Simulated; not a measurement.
C2H8BClOSi: several calculations on one system

**1. Relaxation**

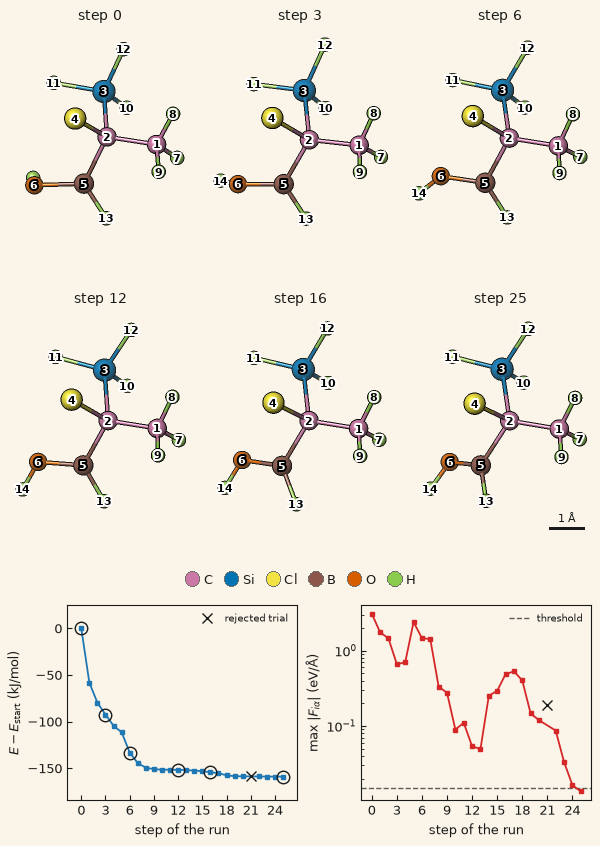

Frames of a relaxation of C₂H₈BClOSi, marked on the history of the run. Style: ball-and-stick. Shown at a tilt.

The run was meant to prepare an end point of a later path (torsion) calculation, from a guessed geometry; whether the relaxed structure still is that end point isn't judged here.

Method: RKS r2SCAN/6-31G. Settings: no spin polarisation; force threshold 0.015 eV/Å; at most 40 steps.

**What happens along the run?**

The energy falls by 158.8 kJ/mol in 24 accepted moves (25 points after the start). Largest force component: 3.1 eV/Å at the start, 0.014 eV/Å at the end. The line search rejected the trial step at point 21 of the run, counted from 0. The largest move after the best rigid fit is that of H13, 0.89 Å. By element the largest moves are H 0.89 Å, O 0.81 Å, Si 0.16 Å, C 0.15 Å, Cl 0.13 Å, B 0.11 Å. Some distances before and after: C2–Cl4 1.737 → 1.975 Å, B5–O6 1.473 → 1.376 Å, C1–H9 1.185 → 1.097 Å, Si3–H12 1.423 → 1.504 Å. Among the angles between lasting bonds that change: B5–O6–H14 104.2° → 118.5°, Cl4–C2–B5 107.6° → 96.5°, C1–C2–Si3 107.6° → 114.1°. Among other motions, groups turn about B5–O6 by about 95°, C2–B5 by about 45°. Cost: 4.8 min on 1 thread of Arm Neoverse V1, on a shared host, peak memory 0.2 GiB. From step 0 to 3: H14 moves most (0.37 Å), energy −92.3 kJ/mol. From step 3 to 6: H14 moves most (0.40 Å), energy −40.7 kJ/mol. From step 6 to 12: H14 moves most (0.43 Å), energy −18.6 kJ/mol. From step 12 to 16: H13 moves most (0.56 Å), energy −2.57 kJ/mol. From step 16 to 25: H13 moves most (0.49 Å), energy −4.68 kJ/mol.

```json
{"step": "0", "E − E(0), kJ/mol": "0.00", "largest force component, eV/Å": "3.0891", "note": ""}
{"step": "1", "E − E(0), kJ/mol": "-58.15", "largest force component, eV/Å": "1.7487", "note": ""}
{"step": "2", "E − E(0), kJ/mol": "-79.66", "largest force component, eV/Å": "1.4508", "note": ""}
{"step": "3", "E − E(0), kJ/mol": "-92.27", "largest force component, eV/Å": "0.6613", "note": ""}
{"step": "4", "E − E(0), kJ/mol": "-104.33", "largest force component, eV/Å": "0.6986", "note": ""}
{"step": "5", "E − E(0), kJ/mol": "-111.27", "largest force component, eV/Å": "2.3851", "note": ""}
{"step": "6", "E − E(0), kJ/mol": "-132.99", "largest force component, eV/Å": "1.4656", "note": ""}
{"step": "7", "E − E(0), kJ/mol": "-144.40", "largest force component, eV/Å": "1.4163", "note": ""}
{"step": "8", "E − E(0), kJ/mol": "-149.27", "largest force component, eV/Å": "0.3331", "note": ""}
{"step": "9", "E − E(0), kJ/mol": "-150.84", "largest force component, eV/Å": "0.2756", "note": ""}
{"step": "10", "E − E(0), kJ/mol": "-151.39", "largest force component, eV/Å": "0.0898", "note": ""}
{"step": "11", "E − E(0), kJ/mol": "-151.47", "largest force component, eV/Å": "0.1103", "note": ""}
{"step": "12", "E − E(0), kJ/mol": "-151.60", "largest force component, eV/Å": "0.0540", "note": ""}
{"step": "13", "E − E(0), kJ/mol": "-151.84", "largest force component, eV/Å": "0.0494", "note": ""}
{"step": "14", "E − E(0), kJ/mol": "-152.39", "largest force component, eV/Å": "0.2520", "note": ""}
{"step": "15", "E − E(0), kJ/mol": "-153.04", "largest force component, eV/Å": "0.2928", "note": ""}
{"step": "16", "E − E(0), kJ/mol": "-154.16", "largest force component, eV/Å": "0.4859", "note": ""}
{"step": "17", "E − E(0), kJ/mol": "-155.16", "largest force component, eV/Å": "0.5310", "note": ""}
{"step": "18", "E − E(0), kJ/mol": "-157.44", "largest force component, eV/Å": "0.4018", "note": ""}
{"step": "19", "E − E(0), kJ/mol": "-158.38", "largest force component, eV/Å": "0.1468", "note": ""}
{"step": "20", "E − E(0), kJ/mol": "-158.50", "largest force component, eV/Å": "0.1196", "note": ""}
{"step": "21", "E − E(0), kJ/mol": "-158.20", "largest force component, eV/Å": "0.1873", "note": "rejected"}
{"step": "22", "E − E(0), kJ/mol": "-158.71", "largest force component, eV/Å": "0.0870", "note": ""}
{"step": "23", "E − E(0), kJ/mol": "-158.82", "largest force component, eV/Å": "0.0333", "note": ""}
{"step": "24", "E − E(0), kJ/mol": "-158.84", "largest force component, eV/Å": "0.0165", "note": ""}
{"step": "25", "E − E(0), kJ/mol": "-158.84", "largest force component, eV/Å": "0.0136", "note": ""}
```

**2. Relaxation**

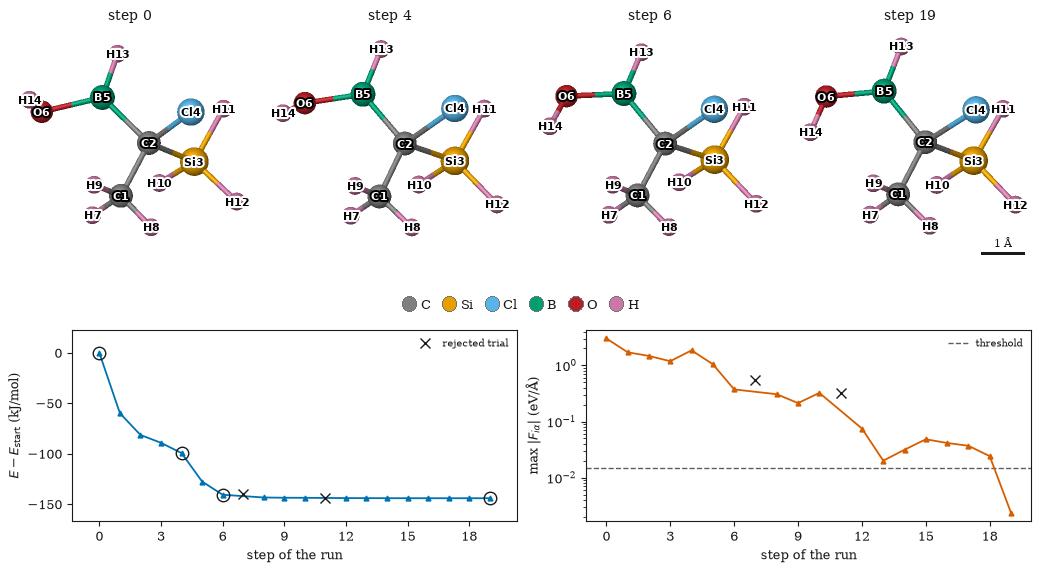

Frames of a relaxation of C₂H₈BClOSi, marked on the history of the run. A ball-and-stick model, seen from a free direction.

The run was meant to prepare an end point of a later path (torsion) calculation, from a guessed geometry; whether the relaxed structure still is that end point isn't judged here.

These are results of an electronic-structure code, RKS r2SCAN/6-31G, not measurements. Set-up: no spin polarisation; force threshold 0.015 eV/Å; at most 40 steps.

### What happens along the run?

The atom that moves furthest after the best rigid fit is H14 (0.89 Å). By element the largest moves are H 0.89 Å, O 0.39 Å, B 0.17 Å, Cl 0.15 Å, C 0.14 Å, Si 0.09 Å. Near-neighbour distances that change, for instance: C2–Cl4 1.737 → 1.946 Å, B5–O6 1.473 → 1.375 Å, C1–H9 1.185 → 1.099 Å, Si3–H12 1.423 → 1.501 Å. Among the angles between lasting bonds that change: B5–O6–H14 104.2° → 118.9°, C1–C2–B5 110.3° → 116.3°, C1–C2–Cl4 112.8° → 107.3°. Among other motions, groups turn about B5–O6 by about 85°. The energy falls by 143.9 kJ/mol in 17 accepted moves (19 points after the start). The largest force component goes from 3 to 0.0024 eV/Å. The line search rejected the trial steps at points 7, 11 of the run, counted from 0. Cost: 3.5 min on 1 thread of Arm Neoverse V1, on a shared host, peak memory 0.2 GiB. From step 0 to 4: H14 moves most (0.37 Å), energy −99.2 kJ/mol. From step 4 to 6: H14 moves most (0.35 Å), energy −41.3 kJ/mol. From step 6 to 19: H14 moves most (0.30 Å), energy −3.43 kJ/mol.

**3. Path**

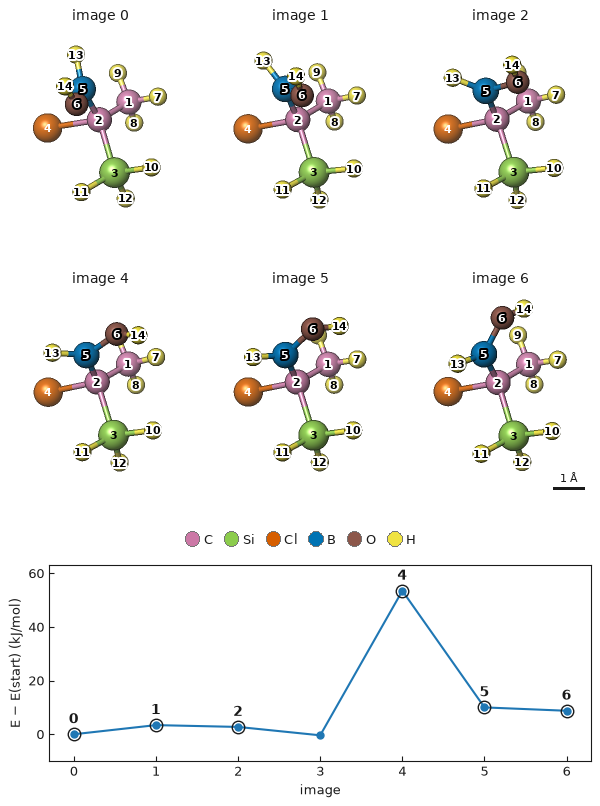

NEB run on C₂H₈BClOSi. Images are numbered from 0 (start) to 6 (end). A ball-and-stick model, seen from a free direction.

Theory: RKS r2SCAN/6-31G. Set-up: 5 movable images; climbing image; force threshold 0.03 eV/Å; iteration limit 26; starting path through a guess of the saddle point.

Read off the barrier and say what moves.

The highest point, image 4, lies 53.5 kJ/mol above the start and 44.7 kJ/mol above the end; the end is at +8.8 kJ/mol relative to the start. Image 3 lies below both ends, at −0.4 kJ/mol, which points to an intermediate minimum that so few images don't resolve. The profile has 2 maxima (images 1, 4) with a dip at image 3 (−0.4 kJ/mol), so the process runs in steps. The path has more than one stage, and so few images may leave a stage unresolved. No bond forms or breaks between the ends. Among the angles between lasting bonds that change up to the highest image: B5–O6–H14 118.5° → 145.5°, Cl4–C2–B5 96.5° → 108.6°. The band converged in 23 iterations. The largest component of the band force went from 16 to 0.025 eV/Å. The climbing image converged on the top of the path. Its vibrational analysis gives one imaginary mode (793i cm⁻¹), as a transition state must have.
